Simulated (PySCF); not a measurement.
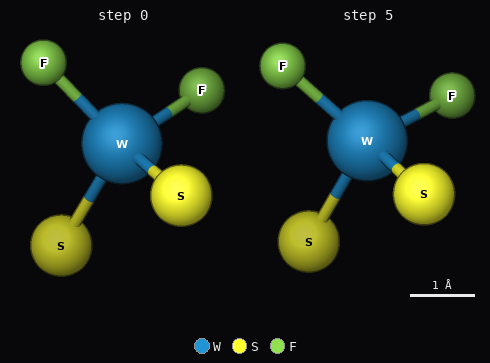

The structure of WS$_{2}$F$_{2}$ before (left) and after (right) a relaxation, at one scale.

The picture is a ball-and-stick view, seen from a free direction.

The start comes from GFN2-xTB.

These are results of PBE0-D3(BJ)/def2-SVP geometry optimisation, gas phase in PySCF, not measurements. 

What changed between the two?

Answer. After 5 geometry steps the energy has fallen by 0.152 eV. Largest force component: 1.7 eV/Å at the start, 0.0037 eV/Å at the end. The largest moves after the best rigid fit, 0.12 Å, are those of F atoms. Largest moves by element: F 0.12 Å, S 0.09 Å, W 0.05 Å. Among the contacts that change: S–W 2.172 → 2.115 Å, F–W 1.827 → 1.851 Å. Bond angles that change, for instance: F–W–F 106.8° → 116.2°, S–W–S 109.4° → 107.1°.

Time and hardware: the PBE0-D3(BJ)/def2-SVP geometry optimisation behind this (5 atoms in its input) took 52 s (wall time) on one thread (processor not recorded).
